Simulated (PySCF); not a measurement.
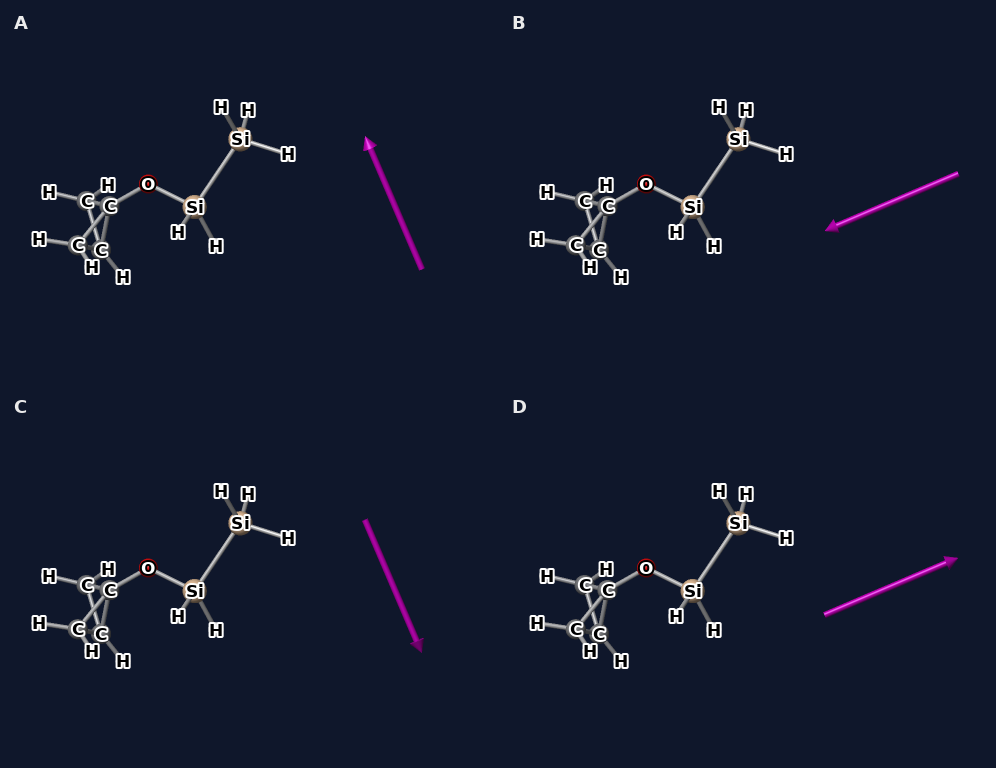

The same molecule four times, each with an arrow. Computed geometry: GFN2-xTB optimisation. No frequency run is at hand to confirm it as a minimum. Properties computed with PBE0/def2-SVPD, gas phase (PySCF 2.14.0).

Which arrow points along the dipole moment, from the negative to the positive end?

C. The dipole moment is 0.79 D.

The geometry is semi-empirical. Around Si such bond lengths and angles can be off by a tenth of an ångström or more and by several degrees, and values that hang on the shape move with them.

The TDDFT PBE0/def2-SVPD run behind this (17 atoms in its input) needed 48 s of wall time on one thread of Arm Neoverse V2, with a peak memory of 0.87 GiB. The host was shared with other jobs.
